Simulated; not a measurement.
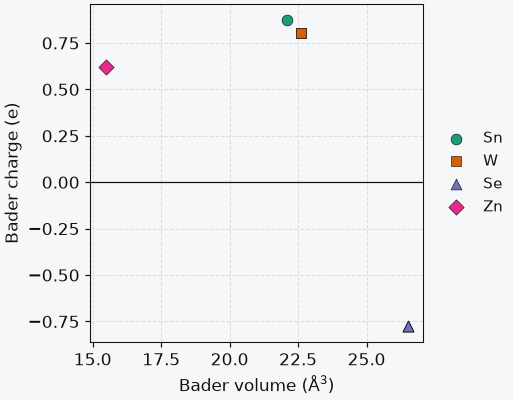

Bader charges of the atoms (positive: electrons lost), against the volumes of their basins.

System: ZnSnW$_{2}$Se$_{4}$, space group I-4 (No. 82), 8 atoms in the cell.

```cif
data_structure
_symmetry_space_group_name_H-M 'I-4'
_symmetry_Int_Tables_number 82
_cell_length_a 5.7402
_cell_length_b 5.7402
_cell_length_c 11.4605
_cell_angle_alpha 90.000
_cell_angle_beta 90.000
_cell_angle_gamma 90.000
_cell_volume 377.62
loop_
_atom_site_label
_atom_site_type_symbol
_atom_site_symmetry_multiplicity
_atom_site_Wyckoff_symbol
_atom_site_fract_x
_atom_site_fract_y
_atom_site_fract_z
_atom_site_occupancy
W1 W 2 a 0.00000 0.00000 0.00000 1
W2 W 2 d 0.50000 0.00000 0.25000 1
Zn1 Zn 2 c 0.00000 0.50000 0.25000 1
Sn1 Sn 2 b 0.50000 0.50000 0.00000 1
Se1 Se 8 g 0.74380 0.74340 0.37179 1
```

Level of theory: DFT with PBE, PAW plane waves, spin-orbit coupling, 4×4×3 k mesh.

Q: What are the charges by element?

A: The Bader charges are Sn +0.88 e, W +0.80 e, Zn +0.62 e and Se −0.78 e. Summed over the cell, W gives up most (1.6 e) and Se takes most (3.1 e).

Q: Which atoms take the most room?

A: Se has the largest basins, 26.5 Å³ on average, and Zn the smallest, 15.5 Å³.

The run is magnetic, with a net spin moment of 1.5 μB a cell, so time reversal doesn't pair the spinor levels. The structure was built from a prototype or by substitution, so it need not be a known phase. The atoms aren't at rest in this cell (largest force 1.8 eV/Å), so the relaxed material can differ. The cell is at 6 GPa in this functional.

Run time: the run behind this (8 atoms in its input) took 6.5 min of wall time on 4 threads (processor not recorded). The program was a development build.
